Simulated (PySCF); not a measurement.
**C3H12N2Si: density, localisation and related maps**

```xyz
18

C    -1.3016    1.2336    1.0823
C    -1.0166    0.5465   -0.2587
C    -1.7052   -0.8108   -0.3180
N     0.4000    0.4023   -0.4966
Si    1.4147   -0.8373    0.1122
N     2.9982   -0.2557   -0.2599
H    -0.9059    0.6284    1.8941
H    -0.8264    2.2120    1.1158
H    -2.3717    1.3607    1.2267
H    -1.4268    1.1773   -1.0620
H    -1.3750   -1.4346    0.5073
H    -1.4554   -1.3115   -1.2486
H    -2.7841   -0.6882   -0.2593
H     0.8402    1.2841   -0.7079
H     1.2062   -1.1240    1.5492
H     1.2622   -2.0786   -0.6511
H     3.7488   -0.9192   -0.1728
H     3.2894    0.6212    0.1414
```

Geometry: GFN2-xTB.

These are results of PBE0/pcSseg-1, SCF density, gas phase, non-relativistic in PySCF 2.14.0, not measurements.

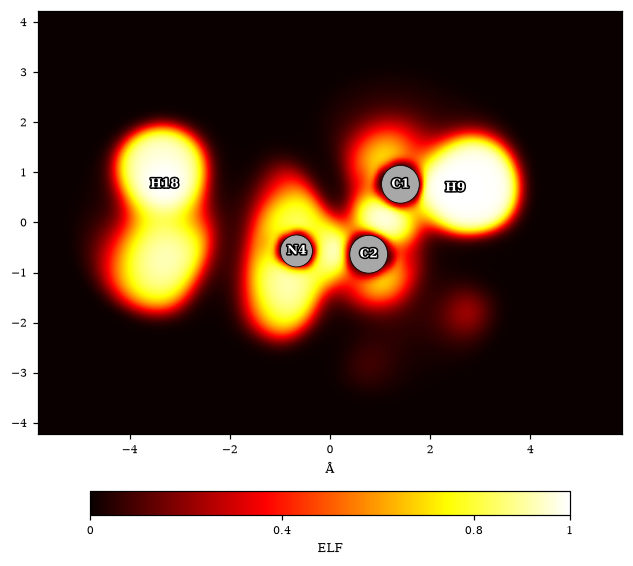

Figure 1. Electron localisation function on the plane of atoms C1, C2 and N4. Grey discs cover the atomic cores.

Question: Interpret the plot.

Answer: Atoms in the plane: C, N and H.
C–N (1.44 Å): the ELF peaks at about 0.90 between the atoms; a shared electron pair.
C–C (1.53 Å): the ELF peaks at about 0.95 between the atoms; localised, covalent bonding.
C–H (1.09 Å): the ELF climbs to about 1 towards the hydrogen, as it does in any bond to H (a covalent bond by its length).
The ELF also peaks beside N4 and N6, away from the bonds: lone-pair regions.

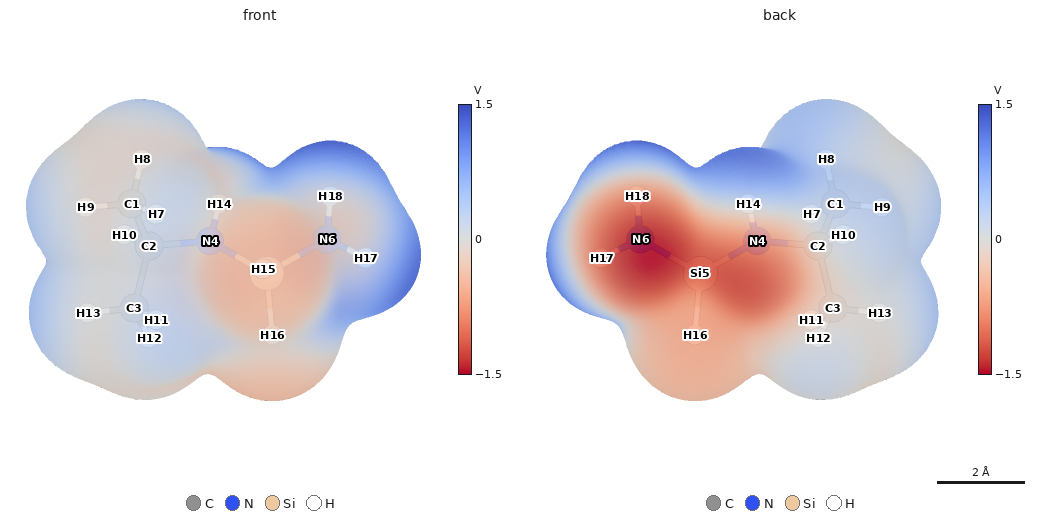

Figure 2. The molecular electrostatic potential painted on the density surface at 0.001 e/bohr³, seen from the front and from behind; the colour scale runs from red (negative) to blue (positive).

Question: Which sites attract a positive test charge, and which a negative one?

Answer: A positive charge is drawn to the negative regions and a negative charge to the positive ones. The most negative region (about −1.4 V) lies over N6, the most positive (about +1.2 V) over H17 and H18. N6 is a likely acceptor of a hydrogen bond.

Timing: the PBE0/pcSseg-1 NMR shielding run behind this (18 atoms in its input) took 51 s on one thread of Arm Neoverse N1, with a peak memory of 0.76 GiB. The host was shared with other jobs.
